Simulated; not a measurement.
## Geometry relaxation, with input and output: CHClFNSi (charge −1)

System: CHClFNSi, charge −1, multiplicity 2.
Method: r2SCAN/def2-SVP, UKS.

The geometry comes from this level: PBE0-D4/def2-TZVP. Figures and captions count atoms from 1; the log counts them from 0 in places.

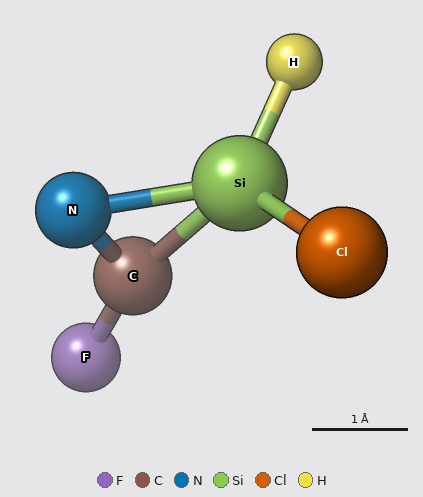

*The structure as given in the input (ball-and-stick view, seen at a tilt).*

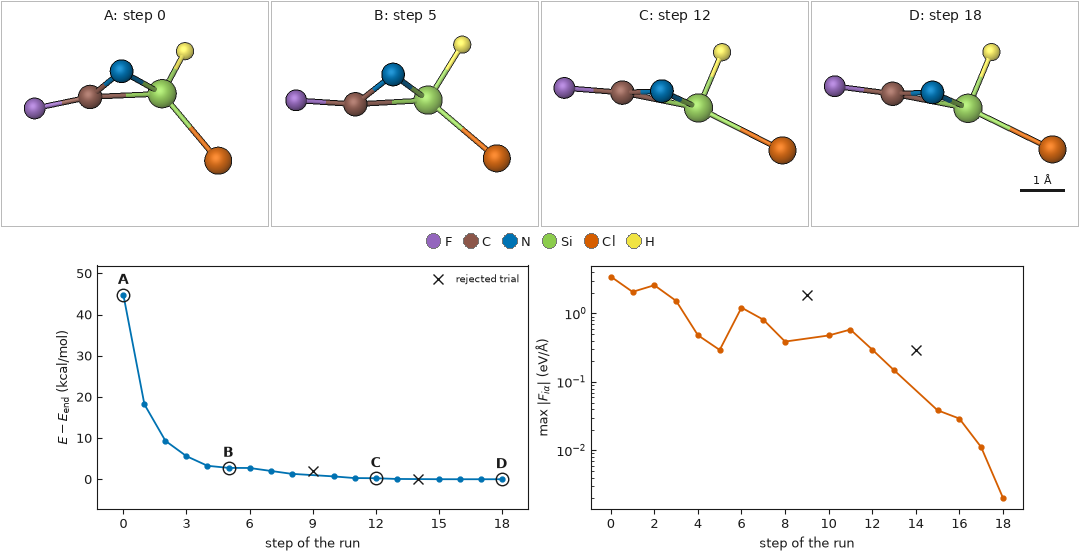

*Frames of the relaxation (ball-and-stick view, seen at a tilt) above the curves, on which the letters mark them (the first geometry is step 0 here and step 1 in the log).*

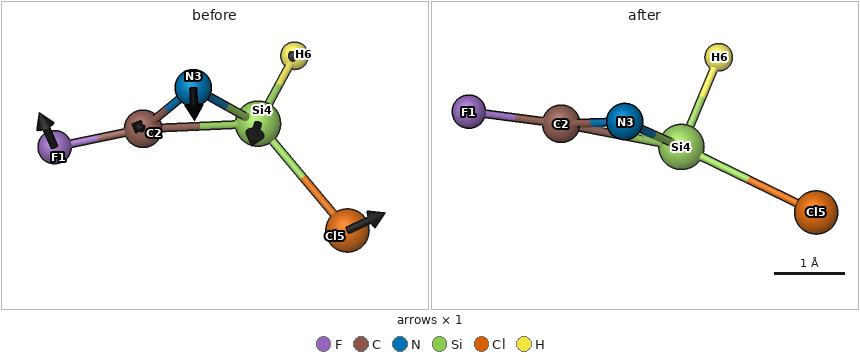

*Before (left) and after (right) the relaxation, at one scale (ball-and-stick view, seen at a tilt). The black arrows give the displacements, at true length.*

Cl5 moves most after the best rigid fit: 0.64 Å. By element the largest moves are Cl 0.64 Å, F 0.59 Å, N 0.50 Å, Si 0.45 Å, C 0.21 Å, H 0.13 Å. Distances before and after: Si4–Cl5 2.023 → 2.252 Å, C2–Si4 1.756 → 1.918 Å, F1–C2 1.310 → 1.396 Å, N3–Si4 1.774 → 1.840 Å. Among the angles that change: C2–Si4–H6 125.2° → 108.6°, N3–Si4–Cl5 119.8° → 103.6°, C2–Si4–Cl5 123.2° → 139.1°. Over 18 geometry steps the energy falls by 44.8 kcal/mol. Largest force component: 3.5 eV/Å at the start, 0.002 eV/Å at the end. The line search rejected the trial steps at points 9, 14 (counted from 0) and went back. (Atoms are counted from 1 in the order of the input.)

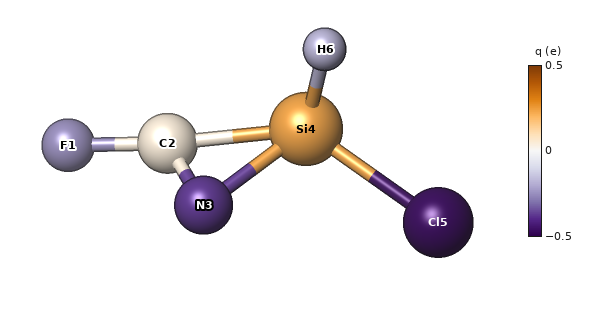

*Mulliken charges, as the colour of each atom (ball-and-stick view, seen at a tilt; atoms are numbered from 1 in the order of the input).*

By element: F −0.28, C +0.05, N −0.38, Si +0.25, Cl −0.47 and H −0.17 e.

The input and output of the run follow.

The input:
```yaml
crystal:
  periodic: [false, false, false]
  atoms:
    - {symbol: F, position_ang: [0.158300, -2.281300, -0.638700]}
    - {symbol: C, position_ang: [0.216600, -1.043700, -0.212100]}
    - {symbol: N, position_ang: [1.240300, -0.391700, 0.161000]}
    - {symbol: Si, position_ang: [-0.233900, 0.593200, 0.234800]}
    - {symbol: Cl, position_ang: [-0.525700, 2.070200, -1.116500]}
    - {symbol: H, position_ang: [-0.813600, 0.989400, 1.525400]}
basis:
  gaussian: {orbitals: def2-SVP}
relax: {}
magnetization: {spin_polarized: true, initial_magnetization: 1}
hamiltonian: {xc: {name: r2SCAN}}
total_charge: -1
```

Launch command:
```bash
dft run job.yaml --threads 1 --pin off --max-ram 3480MiB --events-out events.jsonl --progress --plain --runs-dir runs
```

Log:
```
The last accepted step is kept in runs//last_step.txt (removed where the run ends without a failure and the disk answers)
Functional definition: r2SCAN
  name "r2SCAN"
  parameter k0 = 0.174
  parameter k1 = 0.065
  parameter a1 = 4.9479
  exchange = r2scan_x(k0 = k0, k1 = k1, a1 = a1)
  correlation = r2scan_c
927 factors; their error is unknown
mean field evaluation 1: about -25636.9617 eV, gradient 3.9e1 eV
mean field evaluation 2: about -25560.0746 eV, gradient 1.1e2 eV
mean field evaluation 4: about -25640.8145 eV, gradient 2.4e1 eV
mean field evaluation 8: about -25644.2272 eV, gradient 6.9e-1 eV
mean field evaluation 16: about -25644.1606 eV, gradient 8.6e-3 eV
mean field evaluation 32: about -25642.9134 eV, gradient 1.1e1 eV
mean field -25644.16055813 eV, -942.4055182750 hartree, gradient 1.4e-5 eV, S^2 0.764008; 4 other end points of the search recorded, 0 dependent functions left out
the calculation of the forces begins
reference -25644.16056580 eV, -942.4055185568 hartree; 28, 27 occupied and 55, 56 virtual orbitals, 927 factors
relax step   1: F+E_penalty+E_count = -25644.16055813 eV  Δ(F+E_penalty+E_count) = +0.000e0 eV  max|allowed force component| = 3.461e0 eV/Å  Δτ_max = 0.0000 Å  (117 SCF iters, accepted)
these checks for a lower state are left out or cut short: starts, cluster_reference, orbital_swaps, neighbouring_geometries, increment
927 factors; their error is unknown
mean field -25645.31301449 eV, -942.4478702650 hartree, gradient 1.7e-5 eV, S^2 0.767147; 0 other end points of the search recorded, 0 dependent functions left out
[... from here on the field's lines of each further geometry are left out, up to the last ...]
relax step   2: F+E_penalty+E_count = -25645.31301449 eV  Δ(F+E_penalty+E_count) = -1.152e0 eV  max|allowed force component| = 2.069e0 eV/Å  Δτ_max = 0.1489 Å  (49 SCF iters, accepted)
relax step   3: F+E_penalty+E_count = -25645.69691905 eV  Δ(F+E_penalty+E_count) = -3.839e-1 eV  max|allowed force component| = 2.585e0 eV/Å  Δτ_max = 0.1955 Å  (48 SCF iters, accepted)
relax step   4: F+E_penalty+E_count = -25645.85834647 eV  Δ(F+E_penalty+E_count) = -1.614e-1 eV  max|allowed force component| = 1.527e0 eV/Å  Δτ_max = 0.0677 Å  (40 SCF iters, accepted)
relax step   5: F+E_penalty+E_count = -25645.95961968 eV  Δ(F+E_penalty+E_count) = -1.013e-1 eV  max|allowed force component| = 4.809e-1 eV/Å  Δτ_max = 0.0920 Å  (44 SCF iters, accepted)
relax step   6: F+E_penalty+E_count = -25645.98166451 eV  Δ(F+E_penalty+E_count) = -2.204e-2 eV  max|allowed force component| = 2.930e-1 eV/Å  Δτ_max = 0.0434 Å  (40 SCF iters, accepted)
relax step   7: F+E_penalty+E_count = -25645.98270469 eV  Δ(F+E_penalty+E_count) = -1.040e-3 eV  max|allowed force component| = 1.218e0 eV/Å  Δτ_max = 0.1288 Å  (45 SCF iters, accepted)
relax step   8: F+E_penalty+E_count = -25646.01340830 eV  Δ(F+E_penalty+E_count) = -3.070e-2 eV  max|allowed force component| = 8.124e-1 eV/Å  Δτ_max = 0.0894 Å  (39 SCF iters, accepted)
relax step   9: F+E_penalty+E_count = -25646.04419541 eV  Δ(F+E_penalty+E_count) = -3.079e-2 eV  max|allowed force component| = 3.883e-1 eV/Å  Δτ_max = 0.0723 Å  (39 SCF iters, accepted)
relax step  10: F+E_penalty+E_count = -25646.01607128 eV  Δ(F+E_penalty+E_count) = +2.812e-2 eV  max|allowed force component| = 1.832e0 eV/Å  Δτ_max = 0.1992 Å  (45 SCF iters, rejected (line search))
relax step  11: F+E_penalty+E_count = -25646.07133438 eV  Δ(F+E_penalty+E_count) = -2.714e-2 eV  max|allowed force component| = 4.769e-1 eV/Å  Δτ_max = 0.0996 Å  (40 SCF iters, accepted)
relax step  12: F+E_penalty+E_count = -25646.08892589 eV  Δ(F+E_penalty+E_count) = -1.759e-2 eV  max|allowed force component| = 5.817e-1 eV/Å  Δτ_max = 0.0957 Å  (41 SCF iters, accepted)
relax step  13: F+E_penalty+E_count = -25646.09045904 eV  Δ(F+E_penalty+E_count) = -1.533e-3 eV  max|allowed force component| = 2.970e-1 eV/Å  Δτ_max = 0.0651 Å  (40 SCF iters, accepted)
relax step  14: F+E_penalty+E_count = -25646.09827751 eV  Δ(F+E_penalty+E_count) = -7.818e-3 eV  max|allowed force component| = 1.485e-1 eV/Å  Δτ_max = 0.0665 Å  (43 SCF iters, accepted)
relax step  15: F+E_penalty+E_count = -25646.09820843 eV  Δ(F+E_penalty+E_count) = +6.909e-5 eV  max|allowed force component| = 2.877e-1 eV/Å  Δτ_max = 0.0267 Å  (41 SCF iters, rejected (line search))
relax step  16: F+E_penalty+E_count = -25646.10091379 eV  Δ(F+E_penalty+E_count) = -2.636e-3 eV  max|allowed force component| = 3.850e-2 eV/Å  Δτ_max = 0.0130 Å  (42 SCF iters, accepted)
relax step  17: F+E_penalty+E_count = -25646.10120456 eV  Δ(F+E_penalty+E_count) = -2.908e-4 eV  max|allowed force component| = 2.915e-2 eV/Å  Δτ_max = 0.0125 Å  (40 SCF iters, accepted)
relax step  18: F+E_penalty+E_count = -25646.10123974 eV  Δ(F+E_penalty+E_count) = -3.518e-5 eV  max|allowed force component| = 1.117e-2 eV/Å  Δτ_max = 0.0027 Å  (34 SCF iters, accepted)
the calculation of the forces begins
reference -25646.10126679 eV, -942.4768380027 hartree; 28, 27 occupied and 55, 56 virtual orbitals, 927 factors
relax step  19: F+E_penalty+E_count = -25646.10125948 eV  Δ(F+E_penalty+E_count) = -1.975e-5 eV  max|allowed force component| = 2.036e-3 eV/Å  Δτ_max = 0.0017 Å  (32 SCF iters, accepted)
927 factors; their error is unknown
mean field evaluation 192: about -25646.1013 eV, gradient 1.7e-2 eV
mean field -25646.10125948 eV, -942.4768377343 hartree, gradient 2.2e-5 eV, S^2 0.755569; 1 other end points of the search recorded, 0 dependent functions left out
the calculation of the forces begins
reference -25646.10126679 eV, -942.4768380027 hartree; 28, 27 occupied and 55, 56 virtual orbitals, 927 factors
Total energy: -25646.10126679 eV, -942.4768380027 hartree
Atom 0 at     0.493871    -2.568377    -0.260548 Å, force     0.000133    -0.000457    -0.000411 eV/Å
Atom 1 at     0.137875    -1.224756    -0.134057 Å, force    -0.000402    -0.000442    -0.000182 eV/Å
Atom 2 at     0.988485    -0.306562    -0.332703 Å, force     0.000342     0.001247     0.000162 eV/Å
Atom 3 at    -0.607211     0.534752     0.030852 Å, force    -0.000432     0.001183     0.000230 eV/Å
Atom 4 at    -0.336144     2.588334    -0.852566 Å, force     0.000267    -0.002036     0.000455 eV/Å
Atom 5 at    -0.634876     0.912709     1.502923 Å, force     0.000092     0.000507    -0.000253 eV/Å
Dipole moment:    -0.132122    -0.021018     0.006217 e Å
```

Trajectory as extended XYZ (Å, eV, eV/Å), 19 frames, from step=1 to step=19:
```
6
Properties=species:S:1:pos:R:3:forces:R:3 step=1 energy=-25644.16056
F     0.1583   -2.2813   -0.6387    0.4531  -3.4613  -0.1365
C     0.2166   -1.0437   -0.2121   -1.0337   1.4594  -1.9429
N     1.2403   -0.3917    0.1610    2.3684  -0.4097   0.6797
Si   -0.2339    0.5932    0.2348   -1.9940   0.6275   2.5240
Cl   -0.5257    2.0702   -1.1165   -0.0561   1.4460  -1.4563
H    -0.8136    0.9894    1.5254    0.2623   0.3381   0.3320
6
Properties=species:S:1:pos:R:3:forces:R:3 step=2 energy=-25645.31301
F     0.2373   -2.3885   -0.6055    0.3243  -0.9635   0.4063
C     0.2152   -1.0413   -0.3609    0.5490   0.4170  -1.2487
N     1.1830   -0.3945    0.2240   -0.0245  -0.0853   0.3505
Si   -0.3508    0.5605    0.2501   -2.0687  -0.4180   0.0258
Cl   -0.5037    2.1557   -1.1654    0.4274   0.5171  -0.1148
H    -0.7390    1.0441    1.6117    0.7925   0.5326   0.5809
6
Properties=species:S:1:pos:R:3:forces:R:3 step=3 energy=-25645.69692
F     0.3389   -2.4807   -0.5635   -0.0290   0.7907  -0.0663
C     0.2105   -1.0542   -0.4853    2.5855   0.2151   1.8372
N     1.0942   -0.3638    0.2617   -2.4744  -1.4939  -1.8489
Si   -0.5323    0.4897    0.2337   -0.3403   0.8961   0.0578
Cl   -0.4435    2.2306   -1.1598    0.0350  -0.2764   0.3751
H    -0.6259    1.1145    1.6672    0.2232  -0.1317  -0.3550
6
Properties=species:S:1:pos:R:3:forces:R:3 step=4 energy=-25645.85835
F     0.3705   -2.4777   -0.5690    0.0362   0.2978  -0.0773
C     0.2091   -1.0744   -0.4594    1.5273   0.1628   1.0861
N     1.0534   -0.3759    0.2597   -1.2648  -0.9678  -1.1335
Si   -0.5562    0.4901    0.2208   -0.5122   0.6103  -0.0555
Cl   -0.4430    2.2388   -1.1107    0.0870  -0.0977   0.1003
H    -0.5917    1.1352    1.6125    0.1264  -0.0055   0.0800
6
Properties=species:S:1:pos:R:3:forces:R:3 step=5 energy=-25645.95962
F     0.4421   -2.4807   -0.5674    0.0712  -0.1132  -0.1492
C     0.1816   -1.1047   -0.4169   -0.2620  -0.4809   0.0009
N     0.9909   -0.3564    0.1950    0.4334   0.2208   0.1706
Si   -0.6275    0.5014    0.2178   -0.2759   0.2581  -0.1103
Cl   -0.3884    2.2386   -1.0848    0.0131   0.1016  -0.0702
H    -0.5567    1.1379    1.6102    0.0202   0.0137   0.1582
6
Properties=species:S:1:pos:R:3:forces:R:3 step=6 energy=-25645.98166
F     0.4711   -2.4960   -0.5735    0.0675  -0.0138  -0.0793
C     0.1645   -1.1309   -0.3867   -0.2611  -0.2930   0.0357
N     0.9769   -0.3470    0.1740    0.2876   0.1199   0.0499
Si   -0.6481    0.5140    0.2072   -0.0512   0.1186   0.0244
Cl   -0.3752    2.2619   -1.0837    0.0090   0.0832  -0.0581
H    -0.5472    1.1341    1.6166   -0.0518  -0.0148   0.0274
6
Properties=species:S:1:pos:R:3:forces:R:3 step=7 energy=-25645.98270
F     0.5403   -2.5317   -0.5718   -0.1425   0.3205   0.0735
C     0.1096   -1.2033   -0.2955    1.0306   0.7554   0.4341
N     0.9610   -0.3113    0.0659   -1.2176  -0.9692  -0.4619
Si   -0.6847    0.5382    0.1884    0.5907  -0.0673   0.1930
Cl   -0.3284    2.3195   -1.0621   -0.0960   0.0734  -0.0128
H    -0.5558    1.1247    1.6290   -0.1651  -0.1128  -0.2259
6
Properties=species:S:1:pos:R:3:forces:R:3 step=8 energy=-25646.01341
F     0.5171   -2.5627   -0.5146    0.2475   0.2864   0.1099
C     0.1325   -1.2238   -0.2622   -0.8124  -0.0224   0.0171
N     0.9613   -0.3124    0.0004    0.6761  -0.0496  -0.0879
Si   -0.6290    0.5603    0.1583   -0.2225  -0.3073  -0.0296
Cl   -0.3537    2.4011   -1.0358    0.0838   0.0795   0.0386
H    -0.5862    1.0737    1.6078    0.0274   0.0135  -0.0482
6
Properties=species:S:1:pos:R:3:forces:R:3 step=9 energy=-25646.04419
F     0.5317   -2.5667   -0.4750    0.0624   0.2417   0.0798
C     0.1158   -1.2387   -0.2287   -0.0205   0.2954   0.1298
N     0.9629   -0.3050   -0.0716   -0.0387  -0.3883  -0.1647
Si   -0.6351    0.5524    0.1372   -0.0023  -0.1445   0.0104
Cl   -0.3390    2.4372   -0.9985    0.0170   0.0582   0.0263
H    -0.5944    1.0568    1.5905   -0.0180  -0.0624  -0.0817
6
Properties=species:S:1:pos:R:3:forces:R:3 step=10 energy=-25646.01607 accepted=F
F     0.5614   -2.5816   -0.3614   -0.2205   0.2942   0.1460
C     0.0953   -1.2744   -0.1300    1.7172   1.6887  -0.3962
N     0.9448   -0.2843   -0.2688   -1.7197  -1.8320   0.2535
Si   -0.6423    0.5506    0.0763    0.4758  -0.0257   0.0193
Cl   -0.3048    2.5437   -0.9067   -0.1393  -0.0730   0.0677
H    -0.6123    0.9821    1.5446   -0.1135  -0.0522  -0.0903
6
Properties=species:S:1:pos:R:3:forces:R:3 step=11 energy=-25646.07133
F     0.5262   -2.5764   -0.3797    0.0298   0.1676   0.0161
C     0.1131   -1.2438   -0.2043    0.1766   0.3875   0.1489
N     0.9677   -0.2995   -0.1709   -0.1463  -0.4769  -0.1376
Si   -0.6222    0.5509    0.0922   -0.0475  -0.0889  -0.0085
Cl   -0.3398    2.5080   -0.9389    0.0164   0.0533   0.0152
H    -0.6029    0.9969    1.5555   -0.0289  -0.0427  -0.0341
6
Properties=species:S:1:pos:R:3:forces:R:3 step=12 energy=-25646.08893
F     0.5222   -2.5757   -0.3119   -0.0115   0.0946  -0.0044
C     0.1160   -1.2443   -0.1667    0.4008   0.5499   0.0468
N     0.9695   -0.2974   -0.2665   -0.3612  -0.5817  -0.0107
Si   -0.6150    0.5471    0.0613   -0.0001  -0.0561  -0.0438
Cl   -0.3308    2.5567   -0.8941   -0.0132   0.0086   0.0346
H    -0.6199    0.9498    1.5318   -0.0148  -0.0154  -0.0225
6
Properties=species:S:1:pos:R:3:forces:R:3 step=13 energy=-25646.09046
F     0.4865   -2.5727   -0.3025   -0.0114  -0.0015   0.0945
C     0.1371   -1.2345   -0.1059    0.0089  -0.0876  -0.1380
N     0.9958   -0.3225   -0.3026    0.1693   0.1007  -0.0720
Si   -0.5772    0.5454    0.0287   -0.2970  -0.0369   0.1712
Cl   -0.3624    2.5917   -0.8648    0.1059   0.0219  -0.0166
H    -0.6378    0.9287    1.5011    0.0242   0.0034  -0.0391
6
Properties=species:S:1:pos:R:3:forces:R:3 step=14 energy=-25646.09828
F     0.4999   -2.5605   -0.2386   -0.0653  -0.0752  -0.0281
C     0.1329   -1.2173   -0.1452    0.1093  -0.0684   0.0332
N     0.9867   -0.3048   -0.3513   -0.1485   0.1156   0.0539
Si   -0.6176    0.5342    0.0292    0.1420  -0.0400  -0.0433
Cl   -0.3243    2.5823   -0.8438   -0.0320   0.0600  -0.0180
H    -0.6356    0.9022    1.5035   -0.0056   0.0080   0.0023
6
Properties=species:S:1:pos:R:3:forces:R:3 step=15 energy=-25646.09821 accepted=F
F     0.4813   -2.5705   -0.2548    0.1542  -0.0281  -0.0370
C     0.1495   -1.2261   -0.1326   -0.2877   0.2315   0.0572
N     0.9920   -0.3015   -0.3362    0.1579  -0.1372  -0.0337
Si   -0.6041    0.5349    0.0264   -0.0491  -0.0983   0.0231
Cl   -0.3410    2.5909   -0.8482    0.0152   0.0213  -0.0125
H    -0.6357    0.9084    1.4993    0.0095   0.0107   0.0029
6
Properties=species:S:1:pos:R:3:forces:R:3 step=16 energy=-25646.10091
F     0.4941   -2.5665   -0.2485   -0.0038   0.0104  -0.0139
C     0.1379   -1.2212   -0.1366    0.0155  -0.0385   0.0077
N     0.9871   -0.3037   -0.3432   -0.0032  -0.0175   0.0089
Si   -0.6103    0.5330    0.0275    0.0100   0.0253   0.0103
Cl   -0.3317    2.5883   -0.8463   -0.0127   0.0160  -0.0089
H    -0.6351    0.9062    1.5009   -0.0058   0.0042  -0.0041
6
Properties=species:S:1:pos:R:3:forces:R:3 step=17 energy=-25646.10120
F     0.4933   -2.5697   -0.2605    0.0072   0.0042  -0.0032
C     0.1387   -1.2256   -0.1349   -0.0291   0.0112   0.0116
N     0.9896   -0.3077   -0.3328    0.0011   0.0171   0.0021
Si   -0.6064    0.5355    0.0313    0.0096  -0.0250  -0.0094
Cl   -0.3373    2.5894   -0.8524    0.0041  -0.0047   0.0021
H    -0.6358    0.9141    1.5033    0.0071  -0.0028  -0.0033
6
Properties=species:S:1:pos:R:3:forces:R:3 step=18 energy=-25646.10124
F     0.4941   -2.5687   -0.2606   -0.0029  -0.0015   0.0010
C     0.1375   -1.2252   -0.1343    0.0109   0.0029  -0.0038
N     0.9886   -0.3070   -0.3313   -0.0095  -0.0016  -0.0022
Si   -0.6078    0.5343    0.0301    0.0069   0.0112   0.0042
Cl   -0.3368    2.5894   -0.8519   -0.0001  -0.0088  -0.0002
H    -0.6337    0.9134    1.5019   -0.0053  -0.0021   0.0009
6
Properties=species:S:1:pos:R:3:forces:R:3 step=19 energy=-25646.10126
F     0.4939   -2.5684   -0.2605    0.0001  -0.0005  -0.0004
C     0.1379   -1.2248   -0.1341   -0.0004  -0.0004  -0.0002
N     0.9885   -0.3066   -0.3327    0.0003   0.0012   0.0002
Si   -0.6072    0.5348    0.0309   -0.0004   0.0012   0.0002
Cl   -0.3361    2.5883   -0.8526    0.0003  -0.0020   0.0005
H    -0.6349    0.9127    1.5029    0.0001   0.0005  -0.0003
```

Results in brief:

| quantity | value |
| --- | --- |
| outcome | converged |
| total energy | −942.476838 hartree |
| basis functions | 83 |
| largest force | 0.002 eV/Å |
| ⟨S²⟩ | 0.756 |
| SCF solution under orbital rotations | stable |
| hardware | 1 thread of Arm Neoverse V1, 24 GiB of memory available, shared host |
| wall time | 3.3 min |
| peak memory | 0.24 GiB |
